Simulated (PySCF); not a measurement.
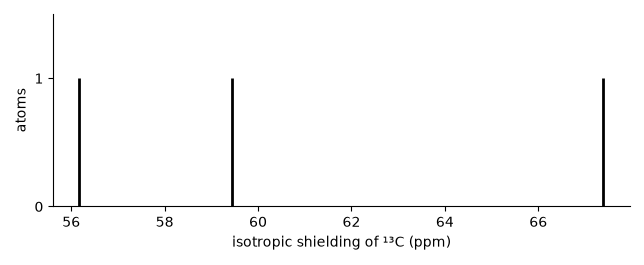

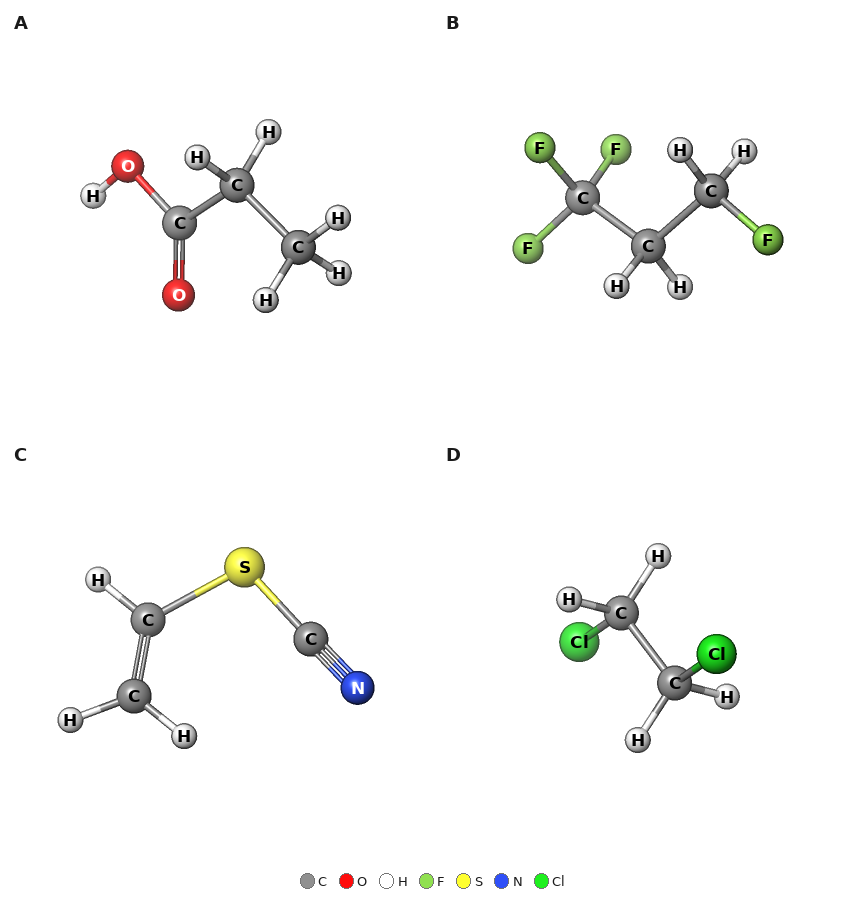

The sticks are computed shieldings of one of the molecules, for one fixed geometry (PBE0-D3(BJ)/def2-SVP) with near-equal lines merged to their mean. Low shielding means a high chemical shift. Method: GIAO PBE0/pcSseg-1 NMR shielding, non-relativistic, IEF-PCM tetrahydrofuran (PySCF 2.14.0).

Match the spectrum to a structure.

C, `C=CSC#N`. Its 3 C atoms give lines at 56.2, 59.4, 67.4 ppm.

Cost: 4 timed runs behind this (PBE0/pcSseg-1 NMR shielding; inputs of 8 to 11 atoms) needed 6.8 to 20 s of wall time each, on one thread (processor not recorded).
